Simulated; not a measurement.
# NiO2 monolayer (1T): heat capacity C_V against temperature, fitted and tested on a withheld row

System: NiO2 monolayer (1T), 1 Ni and 2 O in the cell. Cell as run: a = 2.784, b = 2.784, c = 28.308 Å, angles 90.0, 90.0, 120.0°, 3 atoms. From the study “NiO2 monolayer (1T): phonons and vibrational spectra”.

Method: DFT PBEsol, scalar-relativistic, plane waves, PAW; PAW set soft_1. Settings shared by all rows: cutoff 420 eV, 12×12×1 k-mesh, 6×6×1 q-mesh, fixed occupations, PAW set soft 1. This run has no spin polarisation, although Ni can carry a moment. Values taken over the cell's volume include its vacuum. The program's warnings: phonon interpolation lacks quadrupole term and symmetry narrowed by fft grid. Without the field, the optical modes at Γ span 497 to 659 cm⁻¹. In a sheet or slab the interpolated bending branch near Γ is rough, since the rotational sum rule isn't imposed. The starting cell was built on a prototype and not taken from a measurement. These are harmonic frequencies at zero temperature: anharmonic shifts, linewidths and thermal expansion are left out.

Harmonic thermodynamic functions per atom, from the density of states. Interpolated from a 6×6×1 q mesh.

Computed values, one withheld:

```csv
temperature (K),heat capacity C_V (J/mol-atom/K)
0,0.00
100,3.91
200,11.24
300,16.64
400,19.63
500,21.31
600,22.33
700,?
800,23.41
900,23.72
1000,23.94
```

Q: Choose a law, fit it, and give the withheld heat capacity C_V (temperature = 700 K).

**Law.** At high temperature the harmonic heat capacity approaches 3R as C_V = 3R (1 − Θ²/20T²), a straight line in 1/T², with Θ the second-moment Debye temperature. Only rows above 0.85 × 3R are used. In symbols, C_V = c0 + c1 (10⁴/T²), with heat capacity C_V in J/mol-atom/K.

**Fit.** Least squares on 5 rows: the means are 0.0211498 for 10⁴/T² and 22.942 for the value; the sums about the means are Sxx = 6.3161e-4 and Sxy = -0.0553824. So c1 = Sxy/Sxx = -87.6844 and c0 = 22.942 − c1 × 0.0211498 = 24.7965.

```csv
temperature (K),10⁴/T²,computed,fit,computed − fit
500,0.04,21.31,21.289,0.021
600,0.027778,22.33,22.361,-0.031
800,0.015625,23.41,23.426,-0.016
900,0.012346,23.72,23.714,0.006
1000,0.01,23.94,23.920,0.020
```

The intercept, 24.8, stands against 3R = 24.94 J/(mol K). From the slope, Θ = √(−20 × 10⁴ c1 / c0) = 841 K. The 1/T⁴ term that the line leaves out flattens the slope, so this Θ is somewhat low.

**Prediction.** At temperature = 700 K, 10⁴/T² = 0.020408, so the law predicts 23.007 J/mol-atom/K. The computed value is 22.98 J/mol-atom/K, 0.027 below the prediction (0.1 % of it). The row lies between fitted rows, so this is an interpolation. The miss is 1.3 times the rms residual of the fit, 0.021.

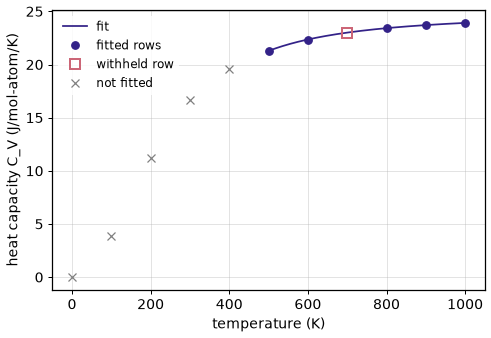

The rows, the fitted law and the withheld row.

Measured cost: 3.1 min on 8 threads of Arm Neoverse V2, shared host (DFPT phonons, PBEsol, NiO2, 3 atoms, k-mesh 12×12×1, cutoff 420 eV, q-mesh 6×6×1).

[Logs are printed without paths, hosts, clocks, repeated set-up lines and the standing remarks that a program may print on its own settings, such as how far it seeks lower states.]

[Hosts, paths, dates, database ids (printed as entryN), source tags and the programs' standing remarks are cut or masked in the printed files.]
